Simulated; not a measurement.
# How the atoms sit in MgS

MgS in the cubic space group F4̄3m, with a = 5.652 Å. This is the relaxed structure, by PBEsol.

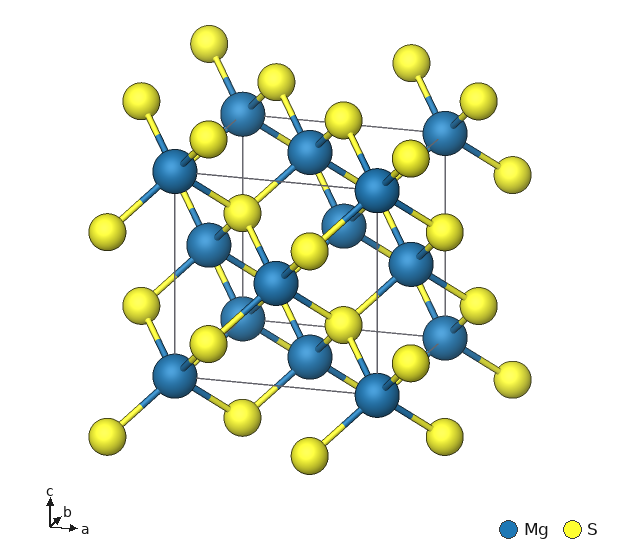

Thin lines mark the conventional cell. Atoms beyond the cell are drawn where they complete the neighbours of those inside.

Around each Mg lie four S, at the corners of a regular tetrahedron, 2.45 Å away. The MgS₄ tetrahedra share corners with one another. Each S is bound to four Mg. The bonds link all atoms into one three-dimensional net.

The conventional cell holds 4 formula units in 180.5 Å³, which makes a density of 2.07 g/cm³. The structure was constructed for the calculation and doesn't come from an experiment.

Measured cost: 0.83 s on 4 threads of Arm Neoverse V2, shared host (cell relaxation, PBEsol, MgS, 2 atoms, k-mesh 9×9×9, cutoff 420 eV).
